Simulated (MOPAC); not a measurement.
CHFOSSi: excited-state calculation (part 1 of 2)

System: CHFOSSi.
Method: INDO/S, RHF, COSMO solvent methanol (MOPAC 23.2.5).

The geometry was optimised with PM7.

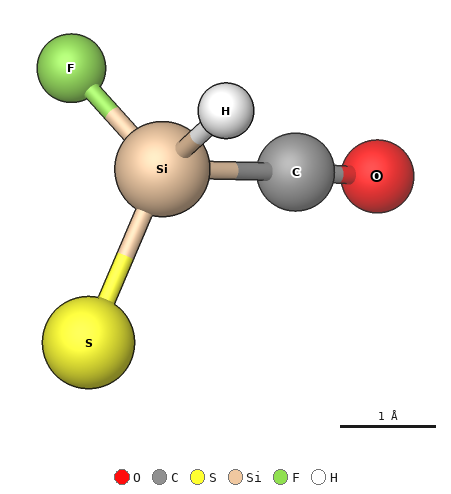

Fig. 1: The input geometry (ball-and-stick view, seen at a tilt). Bond lengths as drawn: C–O 1.13 Å, C–Si 1.86 Å, F–Si 1.58 Å, H–Si 1.48 Å and S–Si 2.00 Å.

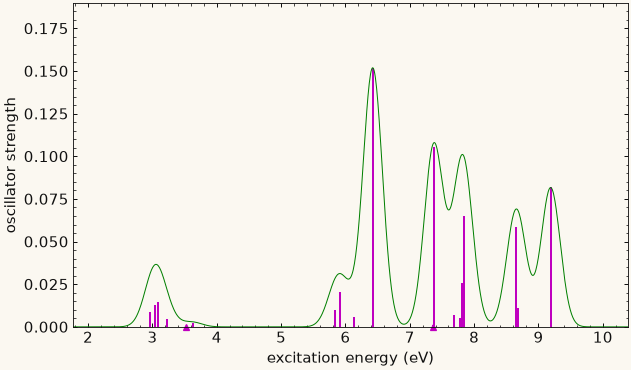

Fig. 2: Computed excitations as sticks (degenerate states added up, dark ones marked on the axis), with a Gaussian envelope of 0.35 eV full width at half maximum, scaled to the tallest. Of the 19 states the lowest lies at 2.97 eV (f = 0.009); the strongest line is at 6.43 eV, or 193 nm (f = 0.152).

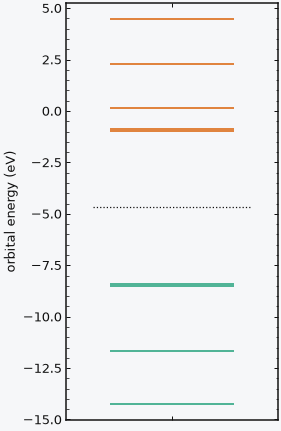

Fig. 3: Orbital energies near the frontier; the dotted line parts filled from empty levels, and levels within 0.02 eV of each other stand side by side. Highest filled −8.40 eV, lowest empty −0.95 eV, 7.45 eV apart.

The input and output of the run follow.

### The input (mol.mop)
```
WRTCI=20 N**2=1.766 C.I.=14 1SCF EPS=32.6 CIS MAXCI=100 INDO AUX(PRECISION=6) T=10M THREADS=1


O      0.912644 +1    -2.332641 +1     0.338757 +1
C      0.547261 +1    -1.273341 +1     0.218895 +1
S     -1.998320 +1     0.440836 +1    -0.575914 +1
Si    -0.098975 +1     0.457802 +1     0.041995 +1
F      0.935310 +1     1.068585 +1    -0.978597 +1
H      0.180305 +1     0.994048 +1     1.397915 +1
```

Run as:
```bash
mopac mol.mop
```

### Output
```
MOPAC v23.2.5
INDO CALCULATION RESULTS

 *  INDO       - The INDO Hamiltonian to be used
 *  MAXCI =  100 maximum CI states computed
 *  WRTCI =   20 maximum CI states printed
 *  CIS        - C.I. USES 1 ELECTRON EXCITATIONS ONLY
 *  C.I.=14    - 14 M.O.S TO BE USED IN C.I.
 *  EPS=32.6   - USE COSMO IMPLICIT SOLVATION MODEL
 *  N**2=1.766 - USED IN COSMO-CI
 *  1SCF       - DO 1 SCF AND THEN STOP
 *  THREADS=1  - MULTI-THREADING NOT USED
 *  AUX        - OUTPUT AUXILIARY INFORMATION
 *  WARNING: Specified print options may not behave as expected with INDO
WRTCI=20 N**2=1.766 C.I.=14 1SCF EPS=32.6 CIS MAXCI=100 INDO AUX(PRECISION=6) T=10M THREADS=1

   ATOM   CHEMICAL          X               Y               Z
  NUMBER   SYMBOL      (ANGSTROMS)     (ANGSTROMS)     (ANGSTROMS)

     1       O          0.91264400  *  -2.33264100  *   0.33875700  *
     2       C          0.54726100  *  -1.27334100  *   0.21889500  *
     3       S         -1.99832000  *   0.44083600  *  -0.57591400  *
     4      Si         -0.09897500  *   0.45780200  *   0.04199500  *
     5       F          0.93531000  *   1.06858500  *  -0.97859700  *
     6       H          0.18030500  *   0.99404800  *   1.39791500  *

          CARTESIAN COORDINATES

    NO.       ATOM           X           Y           Z

     1         O          0.9126     -2.3326      0.3388
     2         C          0.5473     -1.2733      0.2189
     3         S         -1.9983      0.4408     -0.5759
     4        Si         -0.0990      0.4578      0.0420
     5         F          0.9353      1.0686     -0.9786
     6         H          0.1803      0.9940      1.3979

           Empirical Formula: C H O S Si F  =     6 atoms

      MOLECULAR POINT GROUP   :   C1

      RHF CALCULATION, NO. OF DOUBLY OCCUPIED LEVELS = 14

 Summary of symmetry occupancy in each shell:

 SHELL
    1   14
    v    7
 TOTAL  21

                     MOLECULAR ORBITALS

    ROOT NO.    1           2           3           4           5           6

           -45.09477   -43.83604   -25.25026   -21.60209   -18.95332   -17.90101

  S  O   1   0.75147    -0.16276    -0.21431     0.24073    -0.34837     0.22544
 PX  O   1  -0.08266     0.02057    -0.05060     0.02848    -0.25081     0.05169
 PY  O   1   0.24147    -0.04734     0.09421    -0.23341     0.46036    -0.39798
 PZ  O   1  -0.02776     0.00213    -0.00515     0.01009    -0.07708     0.19655

  S  C   2   0.46244    -0.03797     0.45972    -0.37154     0.15924     0.03153
 PX  C   2   0.11050    -0.02140    -0.13924    -0.01653    -0.02364    -0.15672
 PY  C   2  -0.31242     0.11826     0.30199    -0.17338    -0.21529     0.24031
 PZ  C   2   0.03284    -0.02800    -0.02393    -0.00264    -0.00189     0.10660

  S  S   3   0.01063     0.02677     0.39628     0.67155     0.20019    -0.03554
 PX  S   3   0.00647     0.02291     0.13363     0.12558     0.00242    -0.01943
 PY  S   3  -0.00121     0.00561    -0.03294     0.03472    -0.01860    -0.04753
 PZ  S   3  -0.00030    -0.00628     0.05470     0.03984     0.00390     0.05502

  S Si   4   0.09887     0.25595     0.52859     0.10616    -0.23232     0.00639
 PX Si   4   0.05258     0.18503    -0.08406    -0.37099    -0.22104    -0.08002
 PY Si   4  -0.03071     0.10712    -0.23073     0.19749    -0.11745    -0.20946
 PZ Si   4  -0.02740    -0.18036     0.06677    -0.12527    -0.04173     0.29395

  S  F   5   0.17106     0.88903    -0.19412     0.01821     0.19883     0.17663
 PX  F   5  -0.01572    -0.08459    -0.06452    -0.12667     0.23615     0.59221
 PY  F   5  -0.01233    -0.05271    -0.11199     0.13433     0.17736     0.12733
 PZ  F   5   0.01681     0.08458     0.07005    -0.10148    -0.44896    -0.30935

  S  H   6   0.01714     0.04066     0.19411    -0.02020    -0.19612     0.13174

    ROOT NO.    7           8           9          10          11          12

           -17.49997   -16.33981   -16.11806   -15.55993   -14.23890   -11.65556

  S  O   1  -0.12371    -0.01453     0.01133     0.03088     0.03459    -0.00196
 PX  O   1  -0.04714     0.71836     0.11426     0.30191     0.12988     0.10646
 PY  O   1   0.27299     0.28934     0.08271    -0.05015    -0.11357     0.08513
 PZ  O   1   0.29276    -0.02434     0.66144    -0.35246     0.18461     0.08401

  S  C   2  -0.07354    -0.02648     0.02259     0.08593     0.21773    -0.06197
 PX  C   2   0.08484     0.47082     0.04762     0.09592    -0.05528    -0.00376
 PY  C   2  -0.14790     0.11799     0.09466     0.13083     0.22549    -0.05989
 PZ  C   2   0.28121    -0.01306     0.38448    -0.19222     0.02263    -0.01056

  S  S   3  -0.01610     0.21807    -0.07806    -0.24026     0.15994    -0.39587
 PX  S   3  -0.02851    -0.07574     0.03810     0.09554    -0.06667     0.62017
 PY  S   3   0.05852     0.02530     0.00645     0.00172    -0.08792     0.00742
 PZ  S   3   0.05169    -0.01491    -0.01324     0.04709    -0.10506     0.17609

  S Si   4   0.13776    -0.05056    -0.00634     0.10680    -0.22328     0.23257
 PX Si   4  -0.00037     0.00160    -0.01268    -0.07053     0.05826    -0.41210
 PY Si   4   0.27248     0.00520    -0.04005    -0.01926    -0.25316    -0.02529
 PZ Si   4   0.30565     0.02702    -0.08217     0.11361    -0.27791    -0.24481

  S  F   5   0.00443     0.01823    -0.00942     0.01928     0.01125    -0.00982
 PX  F   5   0.08913     0.27290    -0.41638    -0.39909    -0.04361     0.21397
 PY  F   5   0.53443    -0.17384    -0.15177     0.52275     0.51253    -0.00405
 PZ  F   5   0.32072     0.02154    -0.40845    -0.40311     0.35601     0.15563

  S  H   6   0.34413    -0.00300    -0.05707     0.12791    -0.44532    -0.19953

    ROOT NO.   13          14          15          16          17          18

            -8.48837    -8.39541    -0.95254    -0.87072     0.16711     2.27876

  S  O   1   0.00498    -0.01081    -0.00377    -0.00251     0.07946    -0.09649
 PX  O   1   0.03168    -0.02980    -0.46518    -0.13124    -0.06582     0.08198
 PY  O   1   0.03578    -0.06519    -0.14852    -0.10487     0.16504    -0.16892
 PZ  O   1   0.00585     0.00300     0.16894    -0.48129    -0.03465     0.02212

  S  C   2  -0.04438     0.11286     0.01495     0.01676    -0.40913     0.32533
 PX  C   2  -0.02127     0.01506     0.76310     0.22492     0.04715    -0.05227
 PY  C   2  -0.03556     0.07640     0.23529     0.17379    -0.08989    -0.01957
 PZ  C   2  -0.00451    -0.00459    -0.26771     0.79604     0.03982    -0.00559

  S  S   3   0.00259     0.00821     0.00280     0.01148    -0.08292    -0.07589
 PX  S   3  -0.24004    -0.15083     0.05489     0.08727    -0.32102    -0.23190
 PY  S   3  -0.52775     0.82617    -0.07791    -0.04183     0.06699    -0.09597
 PZ  S   3   0.80219     0.50361     0.03127     0.01797    -0.07872    -0.08835

  S Si   4  -0.02092    -0.05210     0.04037    -0.02788     0.59408     0.25320
 PX Si   4  -0.01640    -0.01324    -0.00996    -0.03850     0.16766    -0.10423
 PY Si   4  -0.03442     0.01771     0.04675    -0.00164    -0.33813     0.66970
 PZ Si   4   0.01027    -0.02538    -0.03589    -0.00302     0.02165     0.11959

  S  F   5   0.02319     0.00586    -0.02980     0.01789    -0.08961    -0.07339
 PX  F   5  -0.07820    -0.00767     0.04027    -0.01865     0.07644     0.10662
 PY  F   5  -0.03000     0.00144     0.05533    -0.03029     0.10569    -0.02387
 PZ  F   5   0.05015     0.01303    -0.04862     0.03077    -0.10022    -0.10743

  S  H   6  -0.04726    -0.11315    -0.01477    -0.10367    -0.36068    -0.45030

    ROOT NO.   19          20          21

             4.45756     5.80528    10.88239

  S  O   1   0.03423     0.00918     0.31288
 PX  O   1  -0.02031     0.01368    -0.16112
 PY  O   1   0.06060     0.02099     0.46857
 PZ  O   1   0.02129    -0.01064    -0.05357

  S  C   2  -0.07695    -0.02368    -0.22091
 PX  C   2  -0.00798    -0.07113    -0.23555
 PY  C   2   0.01946    -0.01337     0.66713
 PZ  C   2  -0.08988     0.03235    -0.07352

  S  S   3   0.14022     0.15158    -0.01999
 PX  S   3   0.40453     0.38090    -0.05180
 PY  S   3   0.01045    -0.02039    -0.00775
 PZ  S   3   0.05585     0.17088    -0.01596

  S Si   4  -0.10763     0.04527    -0.08284
 PX Si   4   0.17673     0.70770    -0.10774
 PY Si   4  -0.05918     0.22876     0.27267
 PZ Si   4   0.71755    -0.27203    -0.04173

  S  F   5   0.12120    -0.20154    -0.00910
 PX  F   5  -0.17878     0.21318     0.01988
 PY  F   5  -0.08903     0.13936     0.00073
 PZ  F   5   0.09360    -0.24479    -0.01469

  S  H   6  -0.41082    -0.00347    -0.01783

 Reference determinate nber   1 is ALPHA 1 -  14
 SINGLE excitations FROM orbs   8 to  14 INTO orbs  15 to  21

 CI excitations=   50:        = 50
 The lowest   50 spin-adapted configurations of multiplicity=  1
     sym   eV   cm**-1 -dets- dipole oscilator X FRAG ....Excitations named from first reference determinate
                       tot  #  Debye  strength

   1      0.000      0.  1  1 11.8790 0.000000 0  0 (    )->(       )
   2      3.901  31464.  1  1  5.0362 0.035026 1  1 (  14)->(  15   )
   3      3.931  31706.  1  1  4.9146 0.014778 1  1 (  14)->(  16   )
   4      4.044  32615.  1  1  5.1816 0.023409 1  1 (  13)->(  15   )
   5      4.053  32688.  1  1  3.4283 0.025908 1  1 (  14)->(  17   )
   6      4.063  32769.  1  1  3.2516 0.002723 1  1 (  13)->(  17   )
   7      4.078  32888.  1  1  5.0679 0.004386 1  1 (  13)->(  16   )
   8      6.355  51257.  1  1  5.9415 0.008858 1  1 (  13)->(  18   )
   9      6.373  51406.  1  1  6.0858 0.078130 1  1 (  14)->(  18   )
  10      6.806  54891.  1  1  4.2910 0.078047 1  1 (  12)->(  15   )
  11      6.949  56051.  1  1  4.1628 0.109212 1  1 (  12)->(  16   )
  12      7.555  60934.  1  1  3.9986 0.133280 1  1 (  12)->(  17   )
  13      7.883  63583.  1  1  6.8037 0.028389 1  1 (  14)->(  19   )
  14      7.991  64451.  1  1  6.5902 0.033659 1  1 (  13)->(  19   )
  15      8.381  67596.  1  1 11.8017 0.018058 1  1 (   8)->(  16   )
  16      8.546  68925.  1  1  9.9407 0.013094 1  1 (  11)->(  15   )
  17      8.687  70069.  1  1 10.9664 0.004530 1  1 (   9)->(  15   )
  18      8.798  70957.  1  1  9.8862 0.104436 1  1 (  11)->(  16   )
  19      9.116  73527.  1  1  7.1469 0.021133 1  1 (  14)->(  20   )
  20      9.252  74625.  1  1  6.9270 0.062930 1  1 (  13)->(  20   )
  21      9.425  76017.  1  1  6.5830 0.182309 1  1 (  12)->(  18   )
  22      9.845  79409.  1  1  9.6123 0.069760 1  1 (  10)->(  16   )
  23      9.899  79842.  1  1 11.7842 0.132161 1  1 (  11)->(  17   )
  24     10.079  81294.  1  1  9.6022 0.177278 1  1 (  10)->(  15   )
  25     10.890  87838.  1  1 11.8079 0.302084 1  1 (   8)->(  15   )
  26     10.987  88615.  1  1 10.9701 0.320326 1  1 (   9)->(  16   )
  27     11.045  89082.  1  1 12.9041 0.014435 1  1 (  10)->(  17   )
  28     11.592  93496.  1  1 16.2279 0.004720 1  1 (   9)->(  17   )
  29     11.787  95067.  1  1  7.5762 0.312107 1  1 (  12)->(  19   )
  30     11.927  96200.  1  1 17.9565 0.033191 1  1 (   8)->(  17   )
  31     12.224  98597.  1  1 13.0251 0.289610 1  1 (  11)->(  18   )
  32     12.875 103842.  1  1  7.8045 0.338329 1  1 (  12)->(  20   )
  33     13.071 105423.  1  1 14.7008 0.016542 1  1 (  10)->(  18   )
  34     13.777 111116.  1  1 18.4485 0.016782 1  1 (   9)->(  18   )
  35     13.964 112625.  1  1 14.4531 0.141591 1  1 (  11)->(  19   )
  36     14.193 114478.  1  1 20.4221 0.010903 1  1 (   8)->(  18   )
  37     14.772 119145.  1  1 14.4789 0.048695 1  1 (  11)->(  20   )
  38     15.242 122939.  1  1 15.8386 0.026708 1  1 (  10)->(  19   )
  39     15.687 126523.  1  1  5.1378 0.005238 1  1 (  14)->(  21   )
  40     15.834 127708.  1  1  5.2884 0.002158 1  1 (  13)->(  21   )
  41     16.267 131200.  1  1 19.5919 0.013395 1  1 (   9)->(  19   )
  42     16.358 131938.  1  1 15.6517 0.062458 1  1 (  10)->(  20   )
  43     16.749 135089.  1  1 21.5238 0.003301 1  1 (   8)->(  19   )
  44     17.369 140092.  1  1 19.5061 0.001410 1  1 (   9)->(  20   )
  45     18.074 145778.  1  1 21.5180 0.004194 1  1 (   8)->(  20   )
  46     18.578 149841.  1  1  4.3982 0.034374 1  1 (  12)->(  21   )
  47     20.321 163902.  1  1 11.6743 0.004296 1  1 (   8)->(  21   )
  48     20.581 165998.  1  1  9.9598 0.008152 1  1 (  11)->(  21   )
  49     20.815 167881.  1  1 10.8845 0.006055 1  1 (   9)->(  21   )
  50     21.441 172933.  1  1  9.6116 0.013123 1  1 (  10)->(  21   )

 COSMO corrections to state energies
 State    Diag E (eV)   Uncorr E (eV)   Final E (eV)
     1        0.00000        0.00000        0.00000
     2        2.89870        3.57647        2.96574
     3        2.97252        3.66458        3.03998
     4        3.07793        3.87701        3.08666
     5        3.22746        4.06315        3.23437
     6        3.46901        3.92270        3.52636
     7        3.56527        4.09762        3.63503
     8        5.82404        6.20355        5.83545
     9        5.88862        6.27793        5.91514
    10        6.08426        6.58286        6.12672
    11        6.37582        6.88190        6.42518
    12        7.27577        7.47362        7.36534
    13        7.35553        7.50563        7.37440
    14        7.60937        7.89415        7.68881
    15        7.64544        7.89230        7.78642
    16        7.66948        7.91319        7.81595
    17        7.70801        7.96813        7.83884
    18        8.59529        8.91707        8.65119
    19        8.61271        8.87708        8.68406
    20        9.16006        9.32452        9.18958
    21        9.26267        9.51432        9.28000
    22        9.47978        9.71225        9.52020
    23        9.83814        9.91112        9.87663
    24       10.40096       10.64112       10.45519
    25       10.55741       10.78134       10.61240
    26       10.78060       10.93209       10.80379
    27       11.20249       11.37133       11.24927
    28       11.38288       11.66659       11.42612
    29       11.50705       11.63116       11.57810
    30       12.16732       12.23496       12.20099
    31       12.70379       12.85592       12.78812
    32       13.03881       13.14593       13.11654
    33       13.62361       13.77614       13.73040
    34       13.65495       13.84331       13.71258
    35       13.92794       14.12368       14.01956
    36       13.99966       14.24601       14.08180
    37       14.71008       14.90034       14.76975
    38       14.87137       14.96589       14.91339
    39       15.01086       15.73196       15.06992
    40       15.05872       15.85222       15.07238
    41       15.98704       16.19439       16.02949
    42       16.23940       16.50316       16.27391
    43       16.37811       16.84536       16.40223
    44       17.43745       17.68181       17.45704
    45       17.82543       18.25079       17.88997
    46       18.03510       18.52018       18.10471
    47       19.76778       19.94132       19.84060
    48       19.89563       20.07667       19.99189
    49       20.83978       21.06299       20.90514
    50       22.41833       22.60169       22.46835

 Depression of ground-state after CI=          0. cm**-1 Energy=  1037.2595283 eV
 Dipole moment=  9.193574 -5.459818  5.174777 tot= 11.878962 Debyes

  CI trans.  energy frequency wavelength oscillator--------- polarization---------  dipole  ------ components-----
 st.  symm.    eV      cm - 1       nm      strength       x          y         z       moment     x       y       z
```

Cost: the MOPAC run behind this (6 atoms in its input) took 0.06 s on one thread of Arm Neoverse N1. The host was shared, so the time is rough.
